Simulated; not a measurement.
# SiB5: a trial structure relaxed

Where does this trial cell of SiB5 go when cell and atoms are let free?

Program: an electronic-structure code. Level of theory: DFT PBE, scalar-relativistic, plane waves, PAW. These are calculated values, not measurements.

1 further run of the same task is left out (for a known fault of the program).

### 1 Starting point

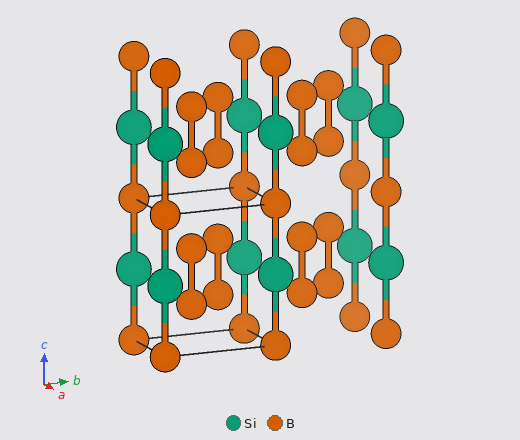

Start, viewed slightly off an axis; silicon teal, boron orange. 1×2×2 cells are drawn. Atoms on the faces are drawn again on the opposite ones.

Coordinates:

```
Si B
1.0
     4.23967    0.00000    0.00000
    -2.11984    3.67166    0.00000
     0.00000    0.00000    4.06535
Si B
1 5
Direct
  0.00000 0.00000 0.50000
  0.33333 0.66667 0.30318
  0.33333 0.66667 0.69682
  0.66667 0.33333 0.69682
  0.66667 0.33333 0.30318
  0.00000 0.00000 0.00000
```

The cell is invented: random cell by space group and Wyckoff sites (P6/mmm, No. 191). The dimensions are guesses.

### 2 The guess as it stands, on a coarse mesh

File input.yaml:

```yaml
crystal:
  lattice:
    - [4.23967283, 0.0, 0.0]
    - [-2.11983641, 3.67166437, 0.0]
    - [0.0, 0.0, 4.06534624]
  atoms:
    - { symbol: Si, position: [0.0, 0.0, 0.5] }
    - { symbol: B, position: [0.33333333, 0.66666667, 0.30318377] }
    - { symbol: B, position: [0.33333333, 0.66666667, 0.69681623] }
    - { symbol: B, position: [0.66666667, 0.33333333, 0.69681623] }
    - { symbol: B, position: [0.66666667, 0.33333333, 0.30318377] }
    - { symbol: B, position: [0.0, 0.0, 0.0] }
basis:
  ecutwfc: 420
kpoints:
  mp_grid: { grid: [6, 6, 4] }
hamiltonian:
  xc: pbe
scf:
  occupations: { method: gaussian, width: 0.1 }
  lower_state_search: "off"
output:
  forces: true
  stress: true
  eigenvalues: true
```

Launch:

```
$ dft run input.yaml --threads 1 --pin off --max-ram 2560MiB --backend cpu --events-out ev --progress --plain --runs-dir out
```

Output (excerpt; [...] marks lines left out):

```text
[...]
SCF converged after 6 iterations
Free energy (F): -1404.191795 eV
[...]
E sigma→0 (E₀):  -1404.183160 eV
Entropy (-TS):   -0.017269 eV (-2.878 meV/atom)
Fermi energy:    7.594525 eV
[...]
--- Forces (eV/Å), atoms counted from 1 ---
  atom   1  Si     0.00000000     0.00000000     0.00000000
  atom   2  B      0.00000000    -0.00000000    -2.47937241
  atom   3  B      0.00000000    -0.00000000     2.47937241
  atom   4  B     -0.00000000     0.00000000     2.47937241
  atom   5  B     -0.00000000     0.00000000    -2.47937241
  atom   6  B      0.00000000     0.00000000     0.00000000
[...]
--- Stress (GPa, compression-positive) ---
      -15.330034       0.000000       0.000000
        0.000000     -15.330034       0.000000
        0.000000       0.000000     -17.900170
  P = ⅓ Tr σ = -16.1867 GPa (-161.867 kbar)
--- Band table (eV; the first three rows and the last of 21) ---
  k-point 0: bands = ["-6.3311", "0.7351", "1.5090", "1.8738", "3.5312", "3.5312", "3.6774", "3.6774", "3.7259", "7.4198", "8.0099", "9.8268", "10.4009", "10.4009", "11.2279", "11.2279"]
[...]
```

Run time: 1.2 s. Hardware: 1 thread of Arm Neoverse V2, shared host; peak memory 0.3 GiB.

Read-out: pressure -16.2 GPa, largest force 2.48 eV/Å, gap on this mesh none (metal). A cheap, loose relaxation comes first.

### 3 A loose first relaxation

input.yaml, as its differences from that of step 2:

```diff
@@ -25 +25,6 @@
   eigenvalues: true
+relax:
+  adjacent_minimum: "off"
+  f_tol: 0.04
+  max_steps: 70
+  cell: { stress_tol: 0.4 }
```

Launch:

```
$ dft run input.yaml --threads 1 --pin off --max-ram 2560MiB --backend cpu --events-out ev --progress --plain --runs-dir out
```

Output:

```text
Warning: RAYON_NUM_THREADS=1 ignored (pool sized by the plan → 1); use --threads N
Engine: dft, aarch64-unknown-linux-gnu
Pseudopotentials: kind: paw
Pseudopotential: Si, paw, valence charge 4, recommended cutoff 420 eV (normal), Si.paw
Pseudopotential: B, paw, valence charge 3, recommended cutoff 420 eV (normal), B.paw
Functional definition: PBE
  parameter kappa = 0.804
  parameter beta = 0.06672455060314922
  exchange = pbe_x(kappa = kappa, mu = beta*pi^2/3)
  correlation = pbe_c(beta = beta)
Crystal: 6 atoms, lattice volume = 63.284 Å³
Basis set: ecut = 420 eV, 1207 PW (Γ), exchange–correlation on 60×60×60 points (8 copies of the dense FFT grid, shifted against one another)
Bands: 16, of which v1, the nominal top of the filled ones, is band 10 counted from 1 (9 counted from 0)
Symmetry: 24 space group operations
Space group: P6/mmm (ITA 191), of the structure as read, at distance tolerance 4.0e-5 Å
k-points: 21 of 144
Non-local potential: Si, projectors of the file, l = 0: 2, l = 1: 2, l = 2: 2
Non-local potential: B, projectors of the file, l = 0: 2, l = 1: 2, l = 2: 1
PAW form: soft (Blöchl's): semilocal exchange-correlation on the pseudo side does not see the compensation charge
PAW one-centre angular grid: Si, 110 points (default); XC on 64 Gauss nodes
PAW one-centre angular grid: B, 110 points (default); XC on 64 Gauss nodes
Initial density: superposition of atomic densities (neutral atoms: chi_scale 0, normalization atom), corrected by the library's trained network
Initial wavefunctions: pseudopotential atomic-orbital guess
Functional: x = pbe(κ = 0.804, μ = 0.2195149727645171), c = pbe(β = 0.06672455060314922)
SCF iter   1: F=—  HF=-1404.192650 eV  |F-HF|=—  |Δ(HF+E_count)|=         —  Δρ=4.15e-3  dr2=1.90e-2  ethr=1.77e-3  ⟨swp⟩=5.1  Hψ=1812  notcnv=0
preconditioner: auto → none  [metal: Δε(μ)=0.089 eV  Ē_g=8.006 eV  σ=0.100 eV  W_gap=0.42  n_scr=8 (ndim 8)  ℏωp=20.3 eV  f_vac=0.000  D(μ)=3.41/eV (n_scr^D=28)  sad-step TF]
SCF iter   2: F=—  HF=-1404.192961 eV  |F-HF|=—  |Δ(HF+E_count)|=   3.11e-4  Δρ=2.74e-3  dr2=9.42e-3  ethr=1.00e-4  ⟨swp⟩=1.0  Hψ=504  notcnv=0
SCF iter   3: F=—  HF=-1404.191800 eV  |F-HF|=—  |Δ(HF+E_count)|=   1.16e-3  Δρ=4.61e-4  dr2=2.45e-4  ethr=4.96e-5  ⟨swp⟩=2.3  Hψ=457  notcnv=0  defer=1
SCF iter   4: F=—  HF=-1404.191811 eV  |F-HF|=—  |Δ(HF+E_count)|=   1.07e-5  Δρ=1.34e-4  dr2=1.15e-5  ethr=1.29e-6  ⟨swp⟩=2.2  Hψ=461  notcnv=0
SCF iter   5: F=—  HF=-1404.191794 eV  |F-HF|=—  |Δ(HF+E_count)|=   1.73e-5  Δρ=3.81e-5  dr2=4.42e-7  ethr=6.05e-8  ⟨swp⟩=2.0  Hψ=457  notcnv=0
SCF iter   6: F=-1404.191795 eV  HF=-1404.191795 eV  |F-HF|=1.10e-9  |Δ(HF+E_count)|=   8.92e-7  Δρ=5.99e-6  dr2=2.26e-8  ethr=5.26e-10  ⟨swp⟩=7.3  Hψ=1681  notcnv=0
SCF 1 converged in 6 iterations: F = -1404.191795 eV  dr2 = 2.26e-8
relax step   1: F+E_penalty+E_count = -1404.19179452 eV  Δ(F+E_penalty+E_count) = +0.000e0 eV  max|allowed force component| = 2.479e0 eV/Å  Δτ_max = 0.0000 Å  P = -16.187 GPa  Ω = 63.284 Å³  (6 SCF iters, dr2 threshold 1.00e-7 eV, accepted)
Crystal: 6 atoms, lattice volume = 55.827 Å³
Basis set: ecut = 420 eV, 1117 PW (Γ), exchange–correlation on 60×60×60 points (8 copies of the dense FFT grid, shifted against one another)
Initial density: handed on by an earlier stage of this run
Initial wavefunctions: those handed on with the density
iter 1 solved again at ethr=4.69e-4 eV; its pass at ethr=3.10e-3 eV (dr2=8.90e-2 eV) is discarded
SCF iter   1: F=—  HF=-1405.604054 eV  |F-HF|=—  |Δ(HF+E_count)|=         —  Δρ=1.28e-2  dr2=9.13e-2  ethr=4.69e-4  ⟨swp⟩=1.0  Hψ=2291  notcnv=0
preconditioner: auto → none  [metal: Δε(μ)=0.037 eV  Ē_g=8.781 eV  σ=0.100 eV  W_gap=0.20  n_scr=8 (ndim 8)  ℏωp=21.7 eV  f_vac=0.000  D(μ)=2.15/eV (n_scr^D=20)]
SCF iter   2: F=—  HF=-1405.583824 eV  |F-HF|=—  |Δ(HF+E_count)|=   2.02e-2  Δρ=5.14e-3  dr2=9.69e-3  ethr=4.69e-4  ⟨swp⟩=2.2  Hψ=458  notcnv=0
SCF iter   3: F=—  HF=-1405.582189 eV  |F-HF|=—  |Δ(HF+E_count)|=   1.64e-3  Δρ=1.11e-3  dr2=6.19e-4  ethr=5.10e-5  ⟨swp⟩=2.2  Hψ=521  notcnv=0
SCF iter   4: F=—  HF=-1405.582083 eV  |F-HF|=—  |Δ(HF+E_count)|=   1.06e-4  Δρ=2.97e-4  dr2=2.48e-5  ethr=3.26e-6  ⟨swp⟩=2.5  Hψ=511  notcnv=0
SCF iter   5: F=—  HF=-1405.582086 eV  |F-HF|=—  |Δ(HF+E_count)|=   3.26e-6  Δρ=4.31e-5  dr2=3.46e-7  ethr=1.31e-7  ⟨swp⟩=2.0  Hψ=509  notcnv=0
SCF iter   6: F=-1405.582086 eV  HF=-1405.582086 eV  |F-HF|=1.53e-9  |Δ(HF+E_count)|=   1.52e-7  Δρ=3.85e-6  dr2=5.46e-9  ethr=1.82e-9  ⟨swp⟩=2.8  Hψ=1409  notcnv=0
SCF 2 converged in 6 iterations: F = -1405.582086 eV  dr2 = 5.46e-9
relax step   2: F+E_penalty+E_count = -1405.58208598 eV  Δ(F+E_penalty+E_count) = -1.390e0 eV  max|allowed force component| = 2.201e0 eV/Å  Δτ_max = 0.0676 Å  P = -13.536 GPa  Ω = 55.827 Å³  energy of the carried Pulay correction = +8.260e-3 eV  (6 SCF iters, dr2 threshold 6.00e-7 eV, accepted)
Crystal: 6 atoms, lattice volume = 51.555 Å³
Basis set: ecut = 420 eV, 997 PW (Γ), exchange–correlation on 60×60×60 points (8 copies of the dense FFT grid, shifted against one another)
iter 1 solved again at ethr=1.08e-3 eV; its pass at ethr=3.10e-3 eV (dr2=2.06e-1 eV) is discarded
SCF iter   1: F=—  HF=-1406.552648 eV  |F-HF|=—  |Δ(HF+E_count)|=         —  Δρ=1.86e-2  dr2=2.10e-1  ethr=1.08e-3  ⟨swp⟩=1.0  Hψ=2348  notcnv=0
preconditioner: auto → none  [insulator: Δε(μ)=0.174 eV  Ē_g=9.341 eV  σ=0.100 eV  W_gap=0.61  n_scr=8 (ndim 8)  ℏωp=22.5 eV  f_vac=0.000  D(μ)=1.60/eV (n_scr^D=8)  ε∞_Penn≈6.8]
SCF iter   2: F=—  HF=-1406.497011 eV  |F-HF|=—  |Δ(HF+E_count)|=   5.56e-2  Δρ=6.44e-3  dr2=1.71e-2  ethr=1.08e-3  ⟨swp⟩=2.7  Hψ=610  notcnv=0
SCF iter   3: F=—  HF=-1406.492888 eV  |F-HF|=—  |Δ(HF+E_count)|=   4.12e-3  Δρ=1.57e-3  dr2=7.96e-4  ethr=8.99e-5  ⟨swp⟩=1.7  Hψ=503  notcnv=0
SCF iter   4: F=—  HF=-1406.492778 eV  |F-HF|=—  |Δ(HF+E_count)|=   1.10e-4  Δρ=3.26e-4  dr2=2.18e-5  ethr=4.19e-6  ⟨swp⟩=2.4  Hψ=526  notcnv=0
SCF iter   5: F=—  HF=-1406.492806 eV  |F-HF|=—  |Δ(HF+E_count)|=   2.81e-5  Δρ=3.02e-5  dr2=2.12e-7  ethr=1.15e-7  ⟨swp⟩=1.1  Hψ=341  notcnv=0
SCF iter   6: F=-1406.492806 eV  HF=-1406.492806 eV  |F-HF|=3.23e-10  |Δ(HF+E_count)|=   5.15e-8  Δρ=3.87e-6  dr2=3.75e-9  ethr=1.12e-9  ⟨swp⟩=3.8  Hψ=1438  notcnv=0
SCF 3 converged in 6 iterations: F = -1406.492806 eV  dr2 = 3.75e-9
relax step   3: F+E_penalty+E_count = -1406.49280645 eV  Δ(F+E_penalty+E_count) = -9.107e-1 eV  max|allowed force component| = 1.073e0 eV/Å  Δτ_max = 0.0808 Å  P = -4.292 GPa  Ω = 51.555 Å³  energy of the carried Pulay correction = +1.348e-2 eV  (6 SCF iters, dr2 threshold 6.00e-7 eV, accepted)
[... 11 lines left out ...]
relax step   4: F+E_penalty+E_count = -1406.53452341 eV  Δ(F+E_penalty+E_count) = -4.172e-2 eV  max|allowed force component| = 4.345e-1 eV/Å  Δτ_max = 0.0757 Å  P = +11.268 GPa  Ω = 49.677 Å³  energy of the carried Pulay correction = +1.590e-2 eV  (7 SCF iters, dr2 threshold 6.00e-7 eV, accepted)
[... 12 lines left out ...]
relax step   5: F+E_penalty+E_count = -1406.65712314 eV  Δ(F+E_penalty+E_count) = -1.226e-1 eV  max|allowed force component| = 1.805e-1 eV/Å  Δτ_max = 0.0143 Å  P = -1.799 GPa  Ω = 52.295 Å³  energy of the carried Pulay correction = +1.255e-2 eV  (6 SCF iters, dr2 threshold 6.00e-7 eV, accepted)
[... 13 lines left out ...]
relax step   6: F+E_penalty+E_count = -1406.66775624 eV  Δ(F+E_penalty+E_count) = -1.063e-2 eV  max|allowed force component| = 6.875e-2 eV/Å  Δτ_max = 0.0096 Å  P = -0.283 GPa  Ω = 51.489 Å³  energy of the carried Pulay correction = +1.356e-2 eV  (6 SCF iters, dr2 threshold 6.00e-7 eV, accepted)
[... 12 lines left out ...]
relax step   7: F+E_penalty+E_count = -1406.66865052 eV  Δ(F+E_penalty+E_count) = -8.943e-4 eV  max|allowed force component| = 5.082e-3 eV/Å  Δτ_max = 0.0029 Å  P = -0.041 GPa  Ω = 51.233 Å³  energy of the carried Pulay correction = +1.389e-2 eV  (6 SCF iters, dr2 threshold 6.00e-7 eV, accepted)
[... 13 lines left out ...]
relax step   8: F+E_penalty+E_count = -1406.66867092 eV  Δ(F+E_penalty+E_count) = -2.041e-5 eV  max|allowed force component| = 7.914e-3 eV/Å  Δτ_max = 0.0002 Å  P = +0.015 GPa  Ω = 51.291 Å³  energy of the carried Pulay correction = +1.381e-2 eV  (6 SCF iters, dr2 threshold 4.66e-7 eV, accepted)
Basis set: ecut = 420 eV, 983 PW (Γ), exchange–correlation on 60×60×48 points (8 copies of the dense FFT grid, shifted against one another)
Initial wavefunctions: pseudopotential atomic-orbital guess (no wavefunctions were taken with the density)
iter 1 solved again at ethr=5.11e-7 eV; its pass at ethr=3.10e-3 eV (dr2=9.71e-5 eV) is discarded
SCF iter   1: F=—  HF=-1406.662763 eV  |F-HF|=—  |Δ(HF+E_count)|=         —  Δρ=2.68e-4  dr2=3.54e-6  ethr=5.11e-7  ⟨swp⟩=2.9  Hψ=2599  notcnv=0
preconditioner: auto → none  [insulator: Δε(μ)=0.144 eV  Ē_g=9.428 eV  σ=0.100 eV  W_gap=0.60  n_scr=8 (ndim 8)  ℏωp=22.6 eV  f_vac=0.000  D(μ)=1.38/eV (n_scr^D=8)  ε∞_Penn≈6.7]
SCF iter   2: F=—  HF=-1406.662871 eV  |F-HF|=—  |Δ(HF+E_count)|=   1.08e-4  Δρ=1.37e-4  dr2=9.11e-7  ethr=1.87e-8  ⟨swp⟩=2.2  Hψ=546  notcnv=0
SCF iter   3: F=—  HF=-1406.662877 eV  |F-HF|=—  |Δ(HF+E_count)|=   6.58e-6  Δρ=5.93e-6  dr2=1.90e-8  ethr=4.79e-9  ⟨swp⟩=2.0  Hψ=540  notcnv=0
iter 4 did not close the SCF: its close was put off for the readings that it lacked (scf_convergence_deferred on its scf_iter line)
SCF iter   4: F=-1406.662877 eV  HF=-1406.662877 eV  |F-HF|=1.62e-10  |Δ(HF+E_count)|=  9.90e-10  Δρ=1.37e-6  dr2=6.20e-10  ethr=9.99e-11  ⟨swp⟩=2.0  Hψ=507  notcnv=0
iter 5 did not close the SCF: its close was put off for the readings that it lacked (scf_convergence_deferred on its scf_iter line)
SCF iter   5: F=-1406.662877 eV  HF=-1406.662877 eV  |F-HF|=3.96e-11  |Δ(HF+E_count)|=  6.59e-12  Δρ=3.33e-7  dr2=6.47e-11  ethr=3.27e-12  ⟨swp⟩=2.2  Hψ=519  notcnv=0
SCF iter   6: F=-1406.662877 eV  HF=-1406.662877 eV  |F-HF|=6.82e-13  |Δ(HF+E_count)|=  1.30e-11  Δρ=6.08e-8  dr2=1.20e-12  ethr=1.00e-12  ⟨swp⟩=2.1  Hψ=1077  notcnv=0
SCF 9 converged in 6 iterations: F = -1406.662877 eV  dr2 = 1.20e-12
relax step   9: F+E_penalty+E_count = -1406.66287727 eV  Δ(F+E_penalty+E_count) = +5.794e-3 eV  max|allowed force component| = 7.551e-3 eV/Å  Δτ_max = 0.0000 Å  P = -0.145 GPa  Ω = 51.291 Å³  stress off target by 1.77e-1 GPa  SCF on the basis re-selected at this cell (its energy is not comparable with the rows above)  (6 SCF iters)
basis re-selected at this cell: Δ(F+E_penalty+E_count) = +5.794e-3 eV, ΔP = -0.160 GPa vs the last step (what re-selecting the basis moved, of the pressure what is left beyond the Pulay correction that the steps carried, after the strain that the cell walked since its last selection, with what the two solves' SCF thresholds leave and, on support functions, any second-order correction that the steps lacked; it is no measure of the basis error at this ecutwfc). The dense FFT grid was sized anew with the basis: this SCF ran on 30×30×24 points, the steps before it on 30×30×30, so part of this shift can come from that change (see relax.cell in the input reference). This SCF's stress stands 1.77e-1 GPa from its target on what of the cell is left free (relax.cell.stress_tol is 4.00e-1 GPa) and its largest allowed force component is 7.55e-3 eV/Å (relax.f_tol is 4.00e-2 eV/Å): within both
SCF converged after 6 iterations
Free energy (F): -1406.662877 eV
Harris-Foulkes:  -1406.662877 eV  (|F-HF|=6.82e-13)
Internal energy: -1406.655971 eV  (E = F + TS)
E sigma→0 (E₀):  -1406.659424 eV
Entropy (-TS):   -0.006906 eV (-1.151 meV/atom)
Fermi energy:    10.373617 eV
--- Per-component energies (eV) ---
  E_band       = 76.279179
  E_kinetic    = 267.583812
  E_local      = -54.490660  (includes V_loc(G=0)·N_el)
  E_nonlocal   = 89.118047
  E_hartree    = 11.258645
  E_xc         = -212.459682
  E_vxc        = -233.204753  (∫ρ·V_xc dr)
  E_paw        = -905.065410  (= ΣΔE_a)
  E_vpaw       = -15.244554  (= ΣTr[D̂ρ^β])
  E_aug_tail   = -0.000005  (compensation charges beyond the density's cutoff)
  E_ewald      = -602.600719
  E_smearing   = -0.006906  (= −TS)
  E_closure    = -0.000000  (closes the sum)
  Σ components = -1406.662877   (vs F -1406.662877, Δ=0.00e0)
--- Forces (eV/Å), atoms counted from 1 ---
  atom   1  Si     0.00000000    -0.00000000     0.00000000
  atom   2  B      0.00000000     0.00000000     0.00755119
  atom   3  B      0.00000000     0.00000000    -0.00755119
  atom   4  B      0.00000000    -0.00000000    -0.00755119
  atom   5  B      0.00000000    -0.00000000     0.00755119
  atom   6  B     -0.00000000    -0.00000000     0.00000000
  max |Σ_I F_I| component: 1.16e-16 eV/Å
--- Stress (GPa, compression-positive) ---
       -0.176865      -0.000000       0.000000
       -0.000000      -0.176865       0.000000
        0.000000       0.000000      -0.080323
  P = ⅓ Tr σ = -0.1447 GPa (-1.447 kbar)
--- Band table (eV; the first three rows and the last of 21) ---
  k-point 0: bands = ["-5.1954", "3.5043", "4.0096", "4.5648", "5.0534", "5.1513", "5.1513", "5.3235", "5.3235", "8.1710", "12.0757", "13.6735", "13.6735", "15.0445", "15.5130", "15.5130"]
  k-point 1: bands = ["-4.6005", "0.1743", "4.7409", "5.3652", "5.8282", "5.8282", "5.9968", "5.9968", "6.4339", "7.5446", "11.1878", "11.1878", "11.2321", "11.2321", "12.8749", "16.8368"]
  k-point 2: bands = ["-3.1868", "-2.3334", "5.4435", "6.0036", "6.1167", "6.6305", "7.6055", "7.6055", "7.7320", "7.7320", "7.9806", "7.9806", "8.5142", "8.5142", "17.4515", "17.6581"]
  k-point 20: bands = ["-0.2347", "0.5232", "0.5654", "0.5654", "1.2316", "1.2316", "9.8132", "10.1809", "10.1809", "10.2342", "10.2342", "10.8113", "16.6154", "16.6154", "16.9590", "17.4232"]
--- Relaxed structure (8 steps of the walk, 8 accepted, 1 SCFs on fresh bases) ---
  F+E_penalty+E_count = -1406.66287727 eV   max|allowed force component| = 7.551e-3 eV/Å   (the final SCF, on the basis selected at the relaxed cell)
  cell:  # Å, volume = 51.2908 Å³
    - [4.0724094603341525, -2.7728633493949014e-9, 0.0]
    - [-2.0362047277657065, 3.526810048647884, 0.0]
    - [0.0, 0.0, 3.571129980484692]
  atoms:
    - { symbol: Si, position: [5.343500469025893e-34, 5.354665623587635e-35, 0.5] }
    - { symbol: B, position: [0.3333333333333334, 0.6666666666666665, 0.253266843561439] }
    - { symbol: B, position: [0.3333333333333334, 0.6666666666666665, 0.7467331564385611] }
    - { symbol: B, position: [0.6666666666666669, 0.3333333333333333, 0.7467331564385611] }
    - { symbol: B, position: [0.6666666666666669, 0.3333333333333333, 0.253266843561439] }
    - { symbol: B, position: [-1.5518697020626938e-34, -1.10371678436124e-34, -5.689465295422764e-19] }
```

It took 12 s on 1 thread of Arm Neoverse V2, shared host; peak memory 0.32 GiB.

Relaxation path:

```
step  energy from step 1 (eV/cell)  largest force component (eV/Å)  pressure (GPa)  volume (Å³)
   1                        0.0000                          2.4794          -16.19        63.28
   2                       -1.3903                          2.2009          -13.54        55.83
   3                       -2.3010                          1.0729           -4.29        51.55
   4                       -2.3427                          0.4345           11.27        49.68
   5                       -2.4653                          0.1805           -1.80        52.29
   6                       -2.4760                          0.0688           -0.28        51.49
   7                       -2.4769                          0.0051           -0.04        51.23
   8                       -2.4769                          0.0079            0.02        51.29
   9                       -2.4711                          0.0076           -0.14        51.29
```

Step 1 is the start. Step 9 repeats the geometry before it on a plane-wave basis chosen anew for that cell, so its energy need not be comparable with the rows above.

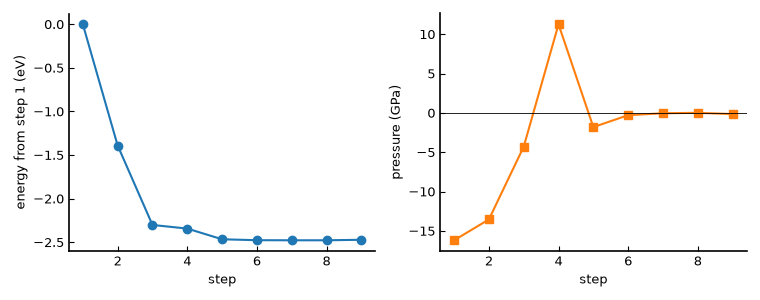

Energy and pressure along the relaxation.

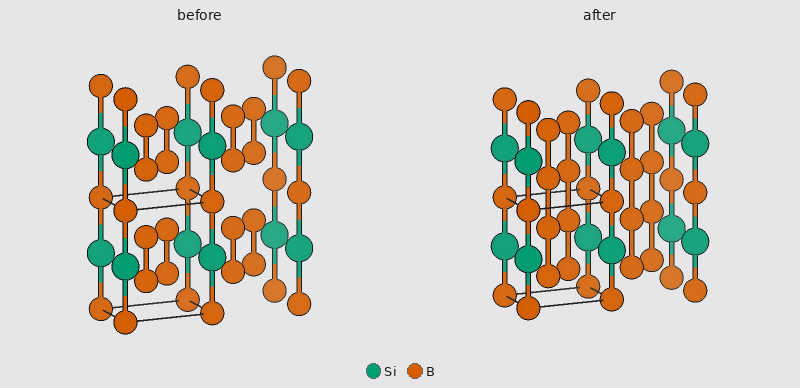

Before and after, at one scale.

|  | before | after | change |
| --- | --- | --- | --- |
| a (Å) | 4.240 | 4.072 | -3.9 % |
| b (Å) | 4.240 | 4.072 | -3.9 % |
| c (Å) | 4.065 | 3.571 | -12.2 % |
| volume (Å³/atom) | 10.55 | 8.55 | -19.0 % |
| shortest distance (Å) | 1.600 | 1.762 | +10.1 % |
| space group (0.01 Å) | P6/mmm | P6/mmm | same |

Forces and stress were held to the start's 24 operations: a distortion of lower symmetry was not tested.

(Continued in part 2 of 2.)
